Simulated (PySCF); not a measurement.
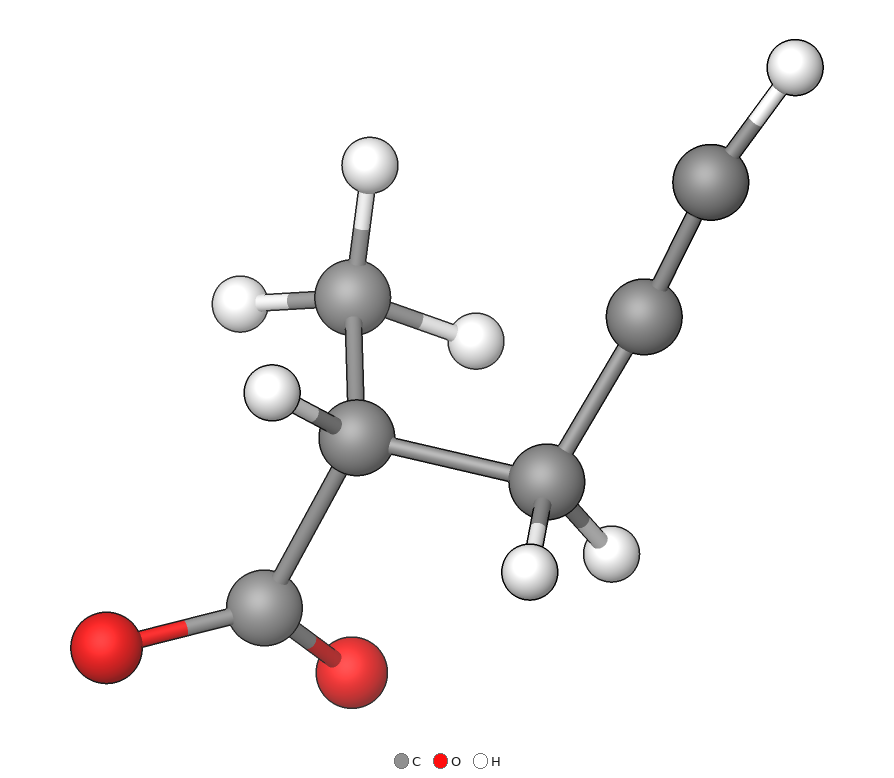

The species has charge −1 and is a spin singlet. Geometry: a frame of a GFN2-xTB molecular-dynamics simulation, not a minimum. Method: PBE0/pcSseg-1, gas phase (PySCF 2.14.0).

Computed properties:

The species is C₆H₇O₂⁻ (`C#CC[C@@H](C)C(=O)[O-]`).
- HOMO energy (Kohn–Sham orbital): −1.10 eV

The PBE0/pcSseg-1 NMR shielding run behind this (15 atoms in its input) needed 62 s on one thread (processor not recorded).
